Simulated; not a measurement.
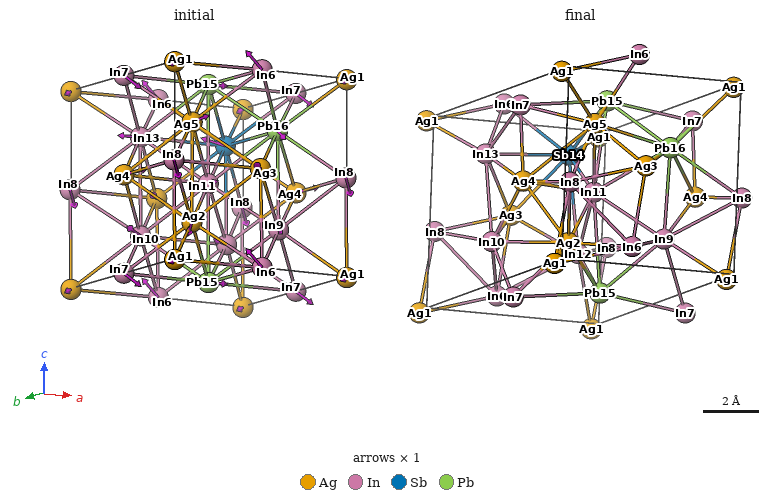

The structure of crystalline In₈Ag₅SbPb₂ (a generated structure, set up in P1) (coarse preliminary run) before (left) and after (right) a relaxation, at one scale. The purple arrows give the displacements (the part carried along by the change of the cell is left out), at their true length.

Style: ball-and-stick. Shown: the cell of the calculation, from a free direction.

Case: elements placed on the bcc lattice at random.

These are results of an electronic-structure code, DFT PBE, scalar-relativistic, plane waves, PAW, not measurements. (plane-wave cutoff 420 eV; k-point mesh 2 × 2 × 2; occupations gaussian; smearing width 0.1 eV; mesh shifted by (0.5, 0.5, 0.5); no spin polarisation; cell and atoms relaxed; force threshold 0.04 eV/Å; at most 50 steps)

Q: Describe what moved and what it gained.

A: The atom that moves furthest relative to the cell is In8 (1.09 Å roughly along [1 1 −1]). Largest moves by element: In 1.09 Å, Sb 0.99 Å, Ag 0.92 Å, Pb 0.81 Å. Cell: a 7.386 → 6.998 Å (−5.3 %), b 7.386 → 8.526 Å (+15.4 %), c 7.386 → 7.098 Å (−3.9 %), α 90.0° → 99.3°, β 90.0° → 90.6°, γ 90.0° → 100.3°. Volume +2.0 %. Near-neighbour distances that change, for instance: In6–In8 5.264 → 3.298 Å, Ag4–Sb14 3.250 → 5.050 Å, Sb14–Pb16 3.693 → 5.473 Å, Ag4–In12 3.203 → 4.945 Å. New bonds form, among them: Ag2–Ag5 (3.66 → 2.90 Å), Ag4–In7 (3.71 → 2.81 Å). Bond angles that change, for instance: In10–In8–Pb16 178.7° → 120.8°, Ag4–In10–In8 71.3° → 124.0°, In6–In10–In8 109.3° → 58.0°. The space group stays P1 (No. 1). The energy falls by 172 meV per atom in 23 accepted moves (27 points after the start). The largest force component goes from 0.91 to 0.034 eV/Å. The pressure goes from 0.21 to 0.00 GPa. The line search rejected the trial steps at points 5, 15 of the run. The SCF was repeated twice at an unchanged geometry on a basis and grid sized afresh for the cell, which shifted the energy by 3.4 meV per atom at most.

A run of the PBE cell relaxation behind this (16 atoms in its input) took 6.3 min on 4 threads of Intel Xeon Platinum 8488C (Sapphire Rapids), with a peak memory of 1.5 GiB. The command was `dft run input.yaml --threads 4 --pin off --max-ram 9216MiB --backend cpu --events-out ev --progress --plain --runs-dir out`. The host was shared, and the program was a development build.
